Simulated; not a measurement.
# The band structure of 1T-SbSBr monolayer

1T-SbSBr monolayer, a = 3.933 Å in the plane. The bands below were calculated with the PBE functional (a plane-wave cutoff of 420 eV and 12 × 12 × 1 k-points). Zero is the top of the valence band.

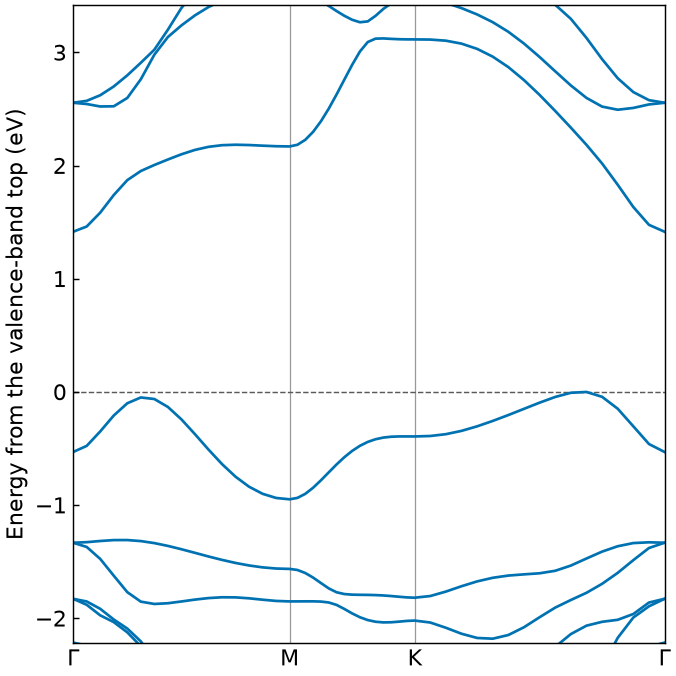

On the lines shown, the highest filled state is between Γ and K (about 31 % of the way from Γ), the lowest empty one at Γ. The gap between them is 1.42 eV and indirect; the smallest vertical gap is 1.93 eV, between Γ and M (about 12 % of the way from Γ). The uppermost valence band stands alone and spans 0.9 eV. Gaps from PBE tend to fall short of measured ones, often by a third or more. Spin–orbit coupling is left out.

Measured cost: 11 s on 4 threads of Arm Neoverse V1, shared host (SCF, bands and DOS, PBE-D3(BJ), SbSBr, 3 atoms, k-mesh 12×12×1, cutoff 420 eV).
